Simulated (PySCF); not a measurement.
## A study: C4H10Zn, SMILES `CC[Zn]CC`

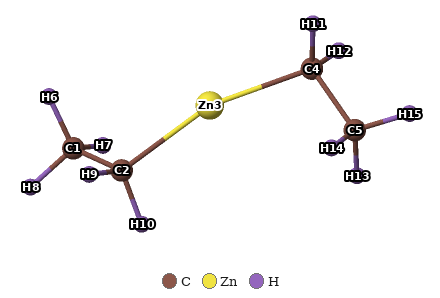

The molecule, with its atoms numbered as below. No frequency check shows the geometry to be a minimum.

Geometry (Å), atoms numbered from 1:

```
C1      -3.0070    0.1279   -0.3488
C2      -1.8425   -0.7053    0.1879
Zn3      0.0159    0.2217    0.1451
C4       2.0375    0.6114   -0.0933
C5       2.7666   -0.7288   -0.2020
H6      -3.1719    1.0149    0.2601
H7      -2.8281    0.4477   -1.3741
H8      -3.9297   -0.4575   -0.3403
H9      -2.0881   -1.0281    1.2013
H10     -1.7654   -1.6165   -0.4112
H11      2.4646    1.1764    0.7353
H12      2.2338    1.1910   -0.9962
H13      2.3975   -1.3155   -1.0435
H14      2.6449   -1.3208    0.7050
H15      3.8373   -0.5731   -0.3535
```

Part 1: Bonding charge

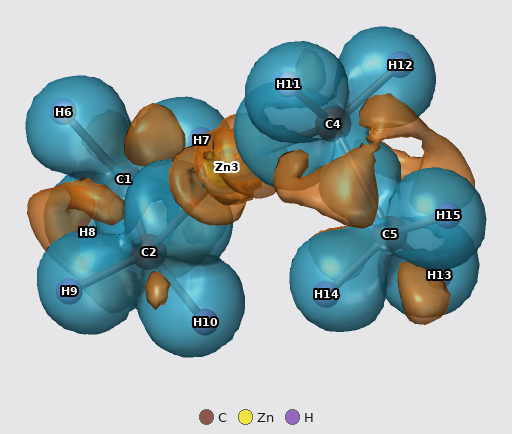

Deformation density (molecule less spherical, spin-averaged free atoms at the same positions), surfaces at ±0.06 e/Å³; light blue: gain, orange: loss.

Method: TPSSh/def2-SVP; geometry: GFN2-xTB; program: PySCF.

How much density has each bond gained at its critical point, relative to the free atoms?

Answer. The five largest and four smallest: C1–H6: +0.66 e/Å³ at the bond critical point (bond length 1.09 Å, Mayer order 1.0). C1–H7: +0.65 e/Å³ at the bond critical point (bond length 1.09 Å, Mayer order 1.0). C5–H14: +0.65 e/Å³ at the bond critical point (bond length 1.09 Å, Mayer order 1.0). C5–H13: +0.65 e/Å³ at the bond critical point (bond length 1.09 Å, Mayer order 1.0). C1–H8: +0.65 e/Å³ at the bond critical point (bond length 1.09 Å, Mayer order 1.0). C1–C2: +0.42 e/Å³ at the bond critical point (bond length 1.53 Å, Mayer order 1.1). C4–C5: +0.42 e/Å³ at the bond critical point (bond length 1.53 Å, Mayer order 1.1). Zn3–C4: +0.12 e/Å³ at the bond critical point (bond length 2.07 Å, Mayer order 0.9). C2–Zn3: +0.12 e/Å³ at the bond critical point (bond length 2.08 Å, Mayer order 0.9). In all, 3.0 electrons gather in the regions of gain relative to the promolecule. A small or negative value marks a very polar bond, one between electron-rich atoms, whose free-atom densities already overlap strongly, a long bond to a heavier atom, or a closed-shell contact such as a hydrogen bond.

Part 2: Local ionisation energy

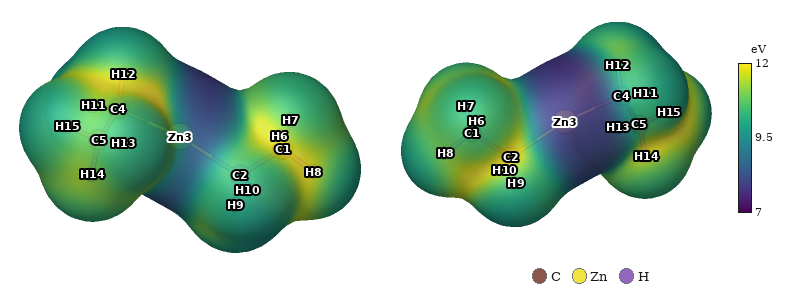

Average local ionisation energy on the surface of electron density 0.001 a.u. (back view left, front view right).

Locate the minima of the map.

Answer. The lowest value is 7.7 eV, 2.0 Å from Zn3. Further minima include 9.5 eV, about equally far (1.7 Å) from H9 and H10, over C2 (2.0 Å); 9.8 eV, 1.4 Å from H8. For comparison, the highest occupied orbital lies at −5.7 eV.

Part 3: Excited states

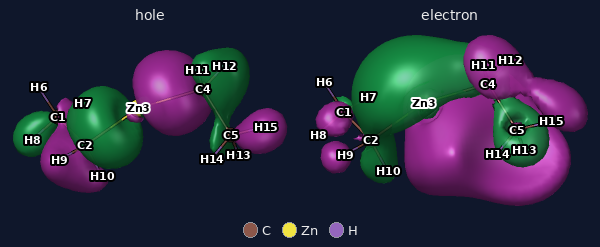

Leading natural transition orbital pair of S₃ (TDA singlet states); the surfaces enclose about 78 % of each orbital's density.

Computed with PySCF, BHandHLYP/def2-SVP, geometry: GFN2-xTB. Without diffuse functions Rydberg states are missing, so the states' numbers hold for this basis only.

What kind of excitation is it, and where does it lie?

Answer. 6.73 eV (184 nm), f = 0.050, ligand-to-metal charge transfer; the leading pair carries 98 %; hole on C4 (29 %), C2 (24 %) and Zn3 (19 %), electron on Zn3 (53 %), H13 (8 %) and C4 (7 %); their centroids lie 0.5 Å apart. In canonical orbitals it is mainly HOMO → LUMO+2 (68 %). The HOMO–LUMO gap is 7.89 eV.

Part 4: In an electric field

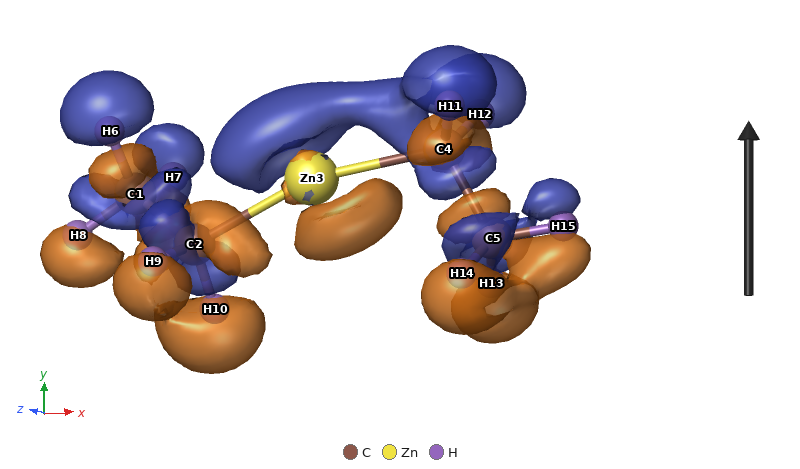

Change of the electron density in a uniform field of 0.10 V/Å along +y (arrow), surfaces at ±0.0008 e/Å³ (orange: gain, blue: loss).

Computed with PySCF, B3LYP/def2-SVPD, geometry: GFN2-xTB.

The field was applied in both directions; the picture shows the one opposite to the script's first.

What dipole is induced, and what polarisability does it imply?

Answer. The induced dipole is 0.36 D (along the field); α along this axis, from the fields in both directions, is 70 bohr³ (10.4 Å³).

Part 5: Removing or adding an electron

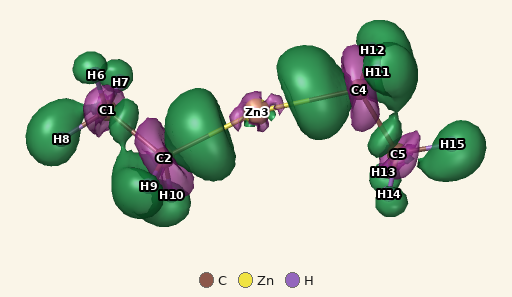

Fukui function f⁻ = ρ(N) − ρ(N−1) at fixed geometry, surfaces at ±0.02 e/Å³ (green positive, purple negative).

Method: B3LYP/def2-SVPD; geometry: GFN2-xTB; program: PySCF.

Which atoms respond most to the removal of an electron?

Answer. f⁻ (Hirshfeld-condensed) is largest on Zn3 (0.18), C4 (0.13) and C2 (0.13); the vertical ionisation energy is 8.22 eV (the stability of the cation's solution wasn't checked). Condensed values hint at sites of electrophilic attack but needn't mark the atom that reacts. Shares this close don't rank the sites. Orbital relaxation makes it negative in places (0.20 e in all).

| atom | f⁻ | charge |
| --- | --- | --- |
| C1 | +0.04 | −0.12 |
| C2 | +0.13 | −0.20 |
| Zn3 | +0.18 | +0.44 |
| C4 | +0.13 | −0.20 |
| C5 | +0.04 | −0.12 |
| H6 | +0.03 | +0.03 |
| H7 | +0.03 | +0.02 |
| H8 | +0.06 | +0.03 |
| H9 | +0.06 | +0.01 |
| H10 | +0.06 | +0.01 |
| H11 | +0.06 | +0.01 |
| H12 | +0.06 | +0.01 |
| H13 | +0.03 | +0.03 |
| H14 | +0.03 | +0.03 |
| H15 | +0.06 | +0.03 |

Part 6: Localised orbitals

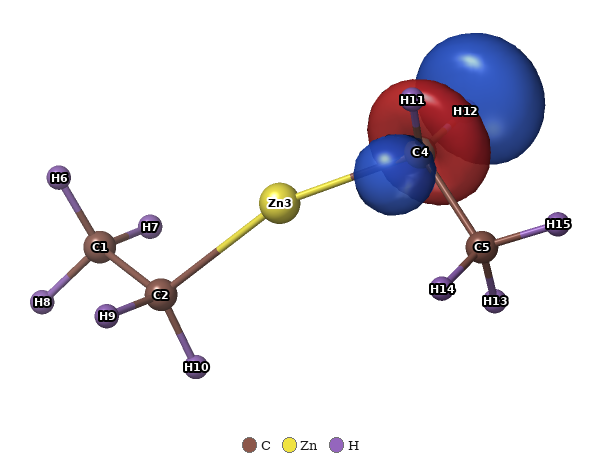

Intrinsic bond orbitals (IBO), occupied and valence-virtual; each surface holds about 80 % of the orbital's density. Energies are diagonal elements of the Fock matrix.

What does this orbital represent?

Answer. σ* orbital H12–C4 (H12 56 %, C4 44 %; 9.9 eV).

The PySCF runs shown took 36 s, 4.9 min, 68 s, 2.1 min and 23 s on 1 thread of Intel(R) Xeon(R) Platinum 8375C CPU @ 2.90GHz (Ice Lake) (shared host).
